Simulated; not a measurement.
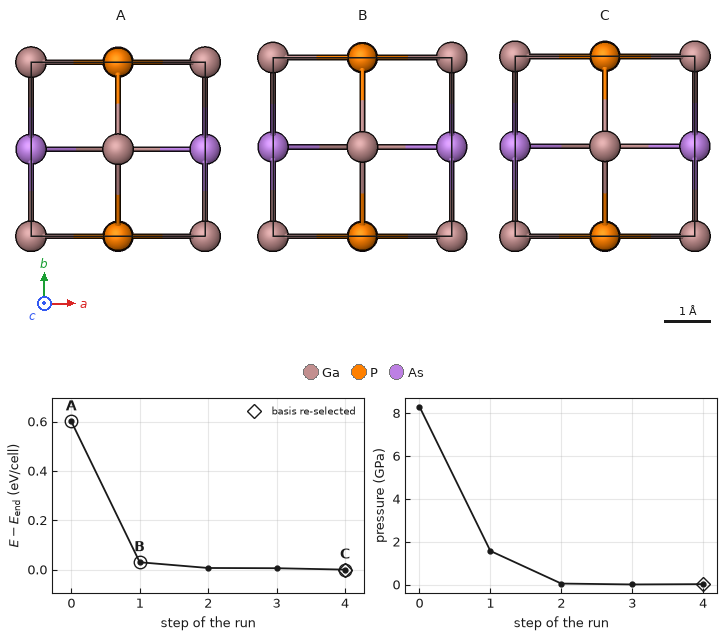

Frames of a relaxation of crystalline Ga5As3P2 (a generated structure, set up in I-4m2) (coarse preliminary run), marked on the history of the run. The picture is a ball-and-stick view of the conventional cell (2 times the calculation's cell), seen along the c axis. Lengths and directions refer to the drawn axes.

These are results of DFT PBE, scalar-relativistic, plane waves, PAW, not measurements. Set-up: plane-wave cutoff 420 eV; k-point mesh 6 × 6 × 6; occupations gaussian; smearing width 0.1 eV; no spin polarisation; cell and atoms relaxed; force threshold 0.04 eV/Å; at most 70 steps.

Describe the path.

The largest moves relative to the cell, 0.13 Å, are those of Ga atoms. By element the largest moves are Ga 0.13 Å, As 0.08 Å, P 0.06 Å. The volume changes by +10.1 %, with a = b 3.867 → 3.996 Å (+3.4 %), c 27.343 → 28.195 Å (+3.1 %). Among the contacts that change: As–Ga 2.368 → 2.469 Å, Ga–P 2.368 → 2.409 Å. Among the angles between lasting bonds that change: Ga–P–Ga 109.5° → 112.1°, P–Ga–P 109.5° → 112.0°. The space group stays I-4m2 (No. 119). Over 3 accepted moves (4 points after the start) the energy falls by 0.600 eV per cell of the calculation. The largest force component goes from 0.87 to 0.0039 eV/Å. Pressure: 8.30 GPa at the start and 0.02 GPa at the end. At 1 point the geometry stayed and the basis and grid were re-selected for the new cell (energy shift of 5.7 meV per cell of the calculation at most each time). Energy changes below include the shifts from bases selected anew. From step 0 to 1: Ga atoms move most (0.14 Å), volume +7.7 %, energy −0.570 eV per cell of the calculation. From step 1 to 4: volume +2.2 %, energy −29.9 meV per cell of the calculation.

```tsv
step	E − E(0), meV/atom	largest force component, eV/Å	pressure, GPa	volume, Å³/atom	note
0	0.00	0.8709	8.30	20.442	
1	-57.05	0.0618	1.57	22.024	
2	-59.37	0.0538	0.05	22.503	
3	-59.46	0.0036	0.01	22.516	
4	-60.04	0.0039	0.02	22.516	same geometry, new basis
```

Timing: the PBE cell relaxation behind this (10 atoms in its input) took 1.9 min of wall time on 4 threads of Intel Xeon at 2.5 GHz (Skylake/Cascade Lake), with a peak memory of 0.88 GiB. Command: `dft run input.yaml --threads 4 --pin off --max-ram 8192MiB --backend cpu --events-out ev --progress --plain --runs-dir out`. The host was shared, so the time is rough. The program was a development build.
